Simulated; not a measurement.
```sh
dft run in.yaml --threads 2 --pin off --events-out ev --progress --plain --max-ram 4352MiB
```

```yaml
crystal:
  periodic: [false, false, false]
  atoms:
    - {symbol: N, position_ang: [-1.863194, -0.793991, 0.360185]}
    - {symbol: B, position_ang: [-0.475382, -0.687761, 0.351233]}
    - {symbol: N, position_ang: [0.134009, 0.478988, -0.257726]}
    - {symbol: C, position_ang: [1.391159, 0.561751, -0.256437]}
    - {symbol: O, position_ang: [2.053201, 1.588552, -0.787710]}
    - {symbol: H, position_ang: [-2.356820, -1.569816, 0.762076]}
    - {symbol: H, position_ang: [-2.450915, -0.083870, -0.043947]}
    - {symbol: H, position_ang: [0.180770, -1.567702, 0.849434]}
    - {symbol: H, position_ang: [2.089701, -0.169162, 0.164574]}
    - {symbol: H, position_ang: [1.380673, 2.191711, -1.138682]}
basis:
  gaussian: {orbitals: def2-TZVPP}
hamiltonian: {xc: pbe0, dispersion: d4}
output: {orbitals: {seedname: orbitals}}
```

Work out the structure from the coordinates.

The molecule is CH₅BN₂O. As SMILES it reads `NB/N=C/O`. It has no ring. Among its groups: imine, B–H bond. This geometry has Cs symmetry. All atoms lie on one plane. Coordination: 1 N trigonal planar; 1 B trigonal planar; 1 N bent; 1 C trigonal planar; 1 O bent.

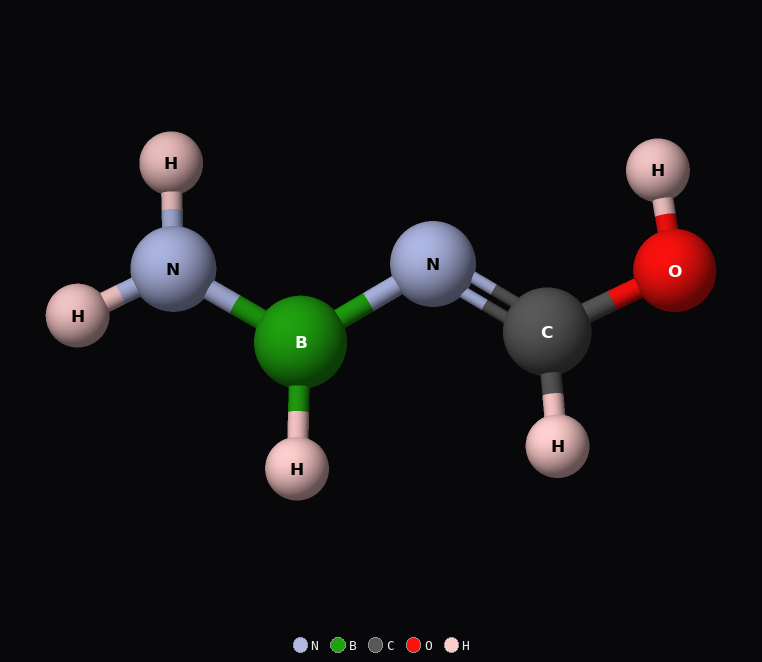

The PBE0-D4/def2-TZVPP single point behind this (10 atoms in its input) took 3.6 s (wall time) on 2 threads of Arm Neoverse V1. The host was shared, so the time is rough. The program was a development build.
